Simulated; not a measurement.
**Run report: CuIrS$_{2}$, single-point calculation (part 1 of 2)**

The run: single-point calculation of CuIrS$_{2}$ (R-3m, 4 atoms in the cell). Method and program: DFT r2SCAN, scalar-relativistic, plane waves, PAW, spin-polarised.

The structure was built on a prototype by a generator; it need not be a known phase. It belongs to a series of runs on one base structure; here: from atoms, default search. Figures and captions count atoms from 1; the log counts them from 0 in places.

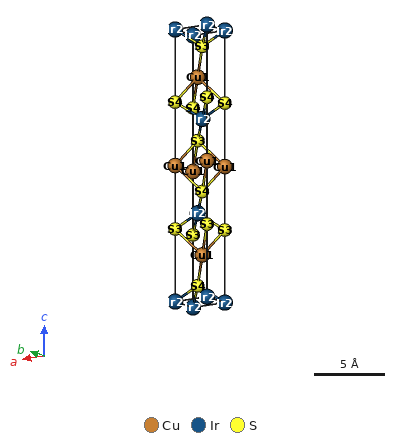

*The structure (ball-and-stick view of the cell 3 times as large as that of the calculation, set on its symmetry axes, seen at an oblique angle; atoms are numbered from 1 in the order of the input).*

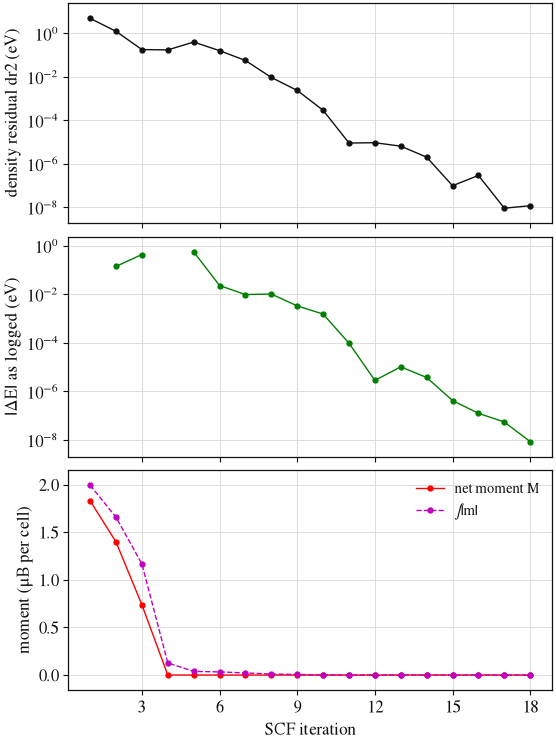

*Convergence of the self-consistent field: density residual dr2, size of the energy change and magnetic moment against the SCF iteration.*

The residual falls unevenly and jumps up by a factor of two or more 2 times on the way down. The net moment goes from 1.8 to 0.0 μB per cell, and ∫|m| falls to zero.

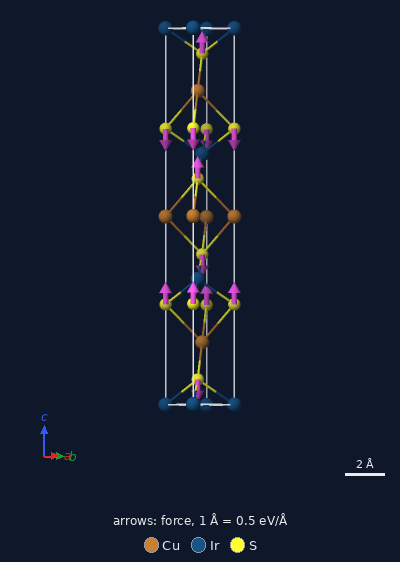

*Forces on the atoms as pink arrows (ball-and-stick view of the cell 3 times as large as that of the calculation, set on its symmetry axes, seen at an oblique angle).*

The largest act on S3, S4 (0.60 eV/Å). Atoms are counted from 1 in the order of the input and aren't labelled in the picture. The geometry is not a stationary point of this energy.

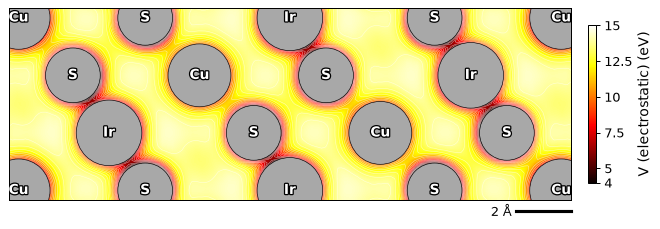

*Electrostatic potential (local pseudopotential plus Hartree) felt by an electron on the (110) plane of the conventional cell. Grey discs, where drawn, cover atomic cores.*

The section cuts through Cu, Ir and S sites. Outside the cores the potential energy rises away from the atoms and is highest about 2.2 Å from the nearest atoms; outside the discs it spans about 10 eV, and its zero is arbitrary. Core electrons are frozen (PAW), so the fields are smoothed inside the atomic spheres.

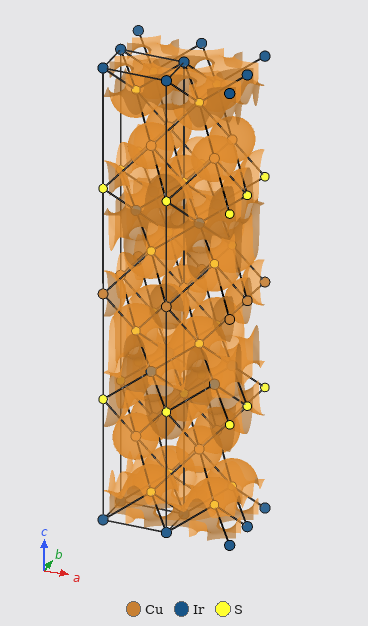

*Isosurface of the valence charge density (pseudo) at 0.3 e/Å³ (orange), seen slightly off an axis. Sticks mark near contacts. The outline is the cell set on symmetry axes.*

At this value the density is joined into sheets; it holds about 85 % of the electrons treated as valence (semicore included). It is pinched off along the Cu–S (2.88 Å) contacts. On the grid the lowest density along these lines, outside the cores, is 0.53 e/Å³ (Ir–S, 2.48 Å) and 0.15 e/Å³ (Cu–S, 2.88 Å).

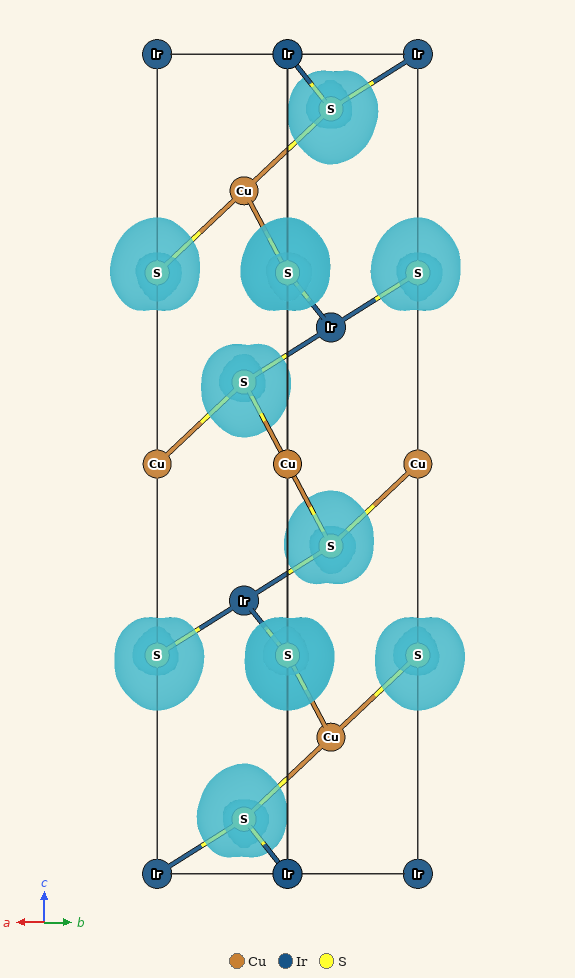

*Isosurface of the ELF at 0.7 (cyan), seen along [110]. Only the valence region is drawn (cores and ρ < 0.01 e/Å³ removed). Sticks mark near contacts. The outline is the cell set on symmetry axes.*

Values along the shortest contacts: Ir–S (2.48 Å): the ELF is about 0.45 at the midpoint. Cu–S (2.88 Å): the ELF peaks at about 0.85 in the valence shell of S, 0.8 Å from its nucleus, and drops to about 0.10 between the two atoms.

These pictures come from the run below.

The input:
```yaml
crystal:
  lattice:
    - [1.81585092, 1.04838202, 6.59223176]
    - [-1.81585092, 1.04838202, 6.59223176]
    - [0.0, -2.09676403, 6.59223176]
  atoms:
    - { symbol: Cu, position: [0.5, 0.5, 0.5] }
    - { symbol: Ir, position: [0.0, 0.0, 0.0], spin: 4.0 }
    - { symbol: S, position: [0.2667, 0.2667, 0.2667] }
    - { symbol: S, position: [0.7333, 0.7333, 0.7333] }
basis:
  ecutwfc: 500
  ecutrho_ratio: 4
kpoints:
  mp_grid: { grid: [6, 6, 6] }
hamiltonian:
  xc: r2scan
scf:
  occupations: { method: gaussian, width: 0.05 }
output:
  forces: true
  stress: true
  eigenvalues: true
  populations: true
  hubbard: { sites: [{ site: 1, l: d }] }
  write_density: true
  write_potential: true
  elf: true
  volumetric_format: npy
magnetization:
  spin_polarized: true
```

Command:
```bash
dft run input.yaml --threads 4 --pin off --max-ram 6144MiB --backend cpu --events-out ev --progress --plain --runs-dir out
```

The program's output:
```
Warning: where an SCF of this run starts from atoms to list the orders of its open shells, Ir (site 1, from 0) starts with 3.00 μB on its 5d shell, in the place of the 4.00 μB that the deck gives it: its open shells can hold no more by Hund's first rule. To start from spheres of the given moment, type scf.initial_density.shell_occupations: []
basis.fft_grid_basis auto: the FFT boxes are laid along the combinations [[1, -1, 0], [0, 1, 0], [0, -1, 1]] of the cell's own vectors, 3.632, 6.918 and 3.632 Å long. The dense box has 27×54×27 points. Along the cell's own vectors, as sized, it would have 54×54×54, 4.00 times as many. Of the 12 symmetry operations that the crystal satisfies within crystal.symmetry.tolerance (time reversal apart; of a slab, those that keep its plane) the dense box along the cell's own vectors carries 12, and the one as laid loses 8 of those. basis.fft_grid_basis: typed keeps the cell's own vectors: state it where this run's energies or levels are differenced outside the engine with another run's, or held beside a run that keeps those vectors. Those combinations have planes normal to reciprocal vector 3, as the cell's own vectors have. Each planar average written beside output.write_density, output.write_potential has a row for each plane of the box: 27. The volumetric files lie along those combinations, not along the cell's own vectors: a cube or XSF file states them, and fields.json those of NumPy files.
Engine: dft, aarch64-unknown-linux-gnu
Pseudopotentials: kind: paw
Pseudopotential: Cu, paw, valence charge 19, recommended cutoff 500 eV (meta_gga), Cu.paw
Pseudopotential: Ir, paw, valence charge 17, recommended cutoff 500 eV (meta_gga), Ir.paw
Pseudopotential: S, paw, valence charge 6, recommended cutoff 500 eV (meta_gga), S.paw
Functional definition: r2SCAN
  parameter k0 = 0.174
  parameter k1 = 0.065
  parameter a1 = 4.9479
  exchange = r2scan_x(k0 = k0, k1 = k1, a1 = a1)
  correlation = r2scan_c
Crystal: 4 atoms, lattice volume = 75.298 Å³
Basis set: ecut = 500 eV, 1951 PW (Γ), FFT grids on a1−a2, a2, −a2+a3, exchange–correlation on 108×216×108 points (64 copies of the dense FFT grid, shifted against one another)
Bands: 32, of which v1, the nominal top of the filled ones, is band 24 counted from 1 (23 counted from 0)
Symmetry: 12 space group operations
Space group: R-3m (ITA 166), of the structure as read, at distance tolerance 4.2e-5 Å
Magnetic group: BNS 166.97 (UNI 1327), of the structure as read, at distance tolerance 4.2e-5 Å
k-points: 32 of 216
Non-local potential: Cu, projectors of the file, l = 0: 3, l = 1: 2, l = 2: 3, l = 3: 1
Non-local potential: Ir, projectors of the file, l = 0: 3, l = 1: 2, l = 2: 2, l = 3: 1
Non-local potential: S, projectors of the file, l = 0: 2, l = 1: 2, l = 2: 2
PAW form: soft (Blöchl's): semilocal exchange-correlation on the pseudo side does not see the compensation charge
PAW frozen core: Cu, regenerated for the run's functional (the file was generated under x = pbe(κ = 0.804, μ = 0.2195149727645171), c = pbe(β = 0.06672455060314922))
PAW frozen core: Ir, regenerated for the run's functional (the file was generated under x = pbe(κ = 0.804, μ = 0.2195149727645171), c = pbe(β = 0.06672455060314922))
PAW frozen core: S, regenerated for the run's functional (the file was generated under x = pbe(κ = 0.804, μ = 0.2195149727645171), c = pbe(β = 0.06672455060314922))
PAW one-centre angular grid: Cu, 590 points (default); XC on 160 Gauss nodes
PAW one-centre angular grid: Ir, 590 points (default); XC on 160 Gauss nodes
PAW one-centre angular grid: S, 302 points (default); XC on 160 Gauss nodes
Initial density: superposition of atomic densities (chi_scale 0.1, normalization cell, long waves kept (reshape's long-wave potential 0.26 eV rms))
Starting moments: Σ|m| = 4 μB on 1 of 4 sites
Initial wavefunctions: pseudopotential atomic-orbital guess
Functional: x = r2scan, c = r2scan; τ floored in thin density (d = 2e-4 eV/Å³)
```

The run behind this (4 atoms in its input) took 21 s of wall time on 4 threads of Arm Neoverse N1, with a peak memory of 0.67 GiB. The host was shared, and the program was a development build.
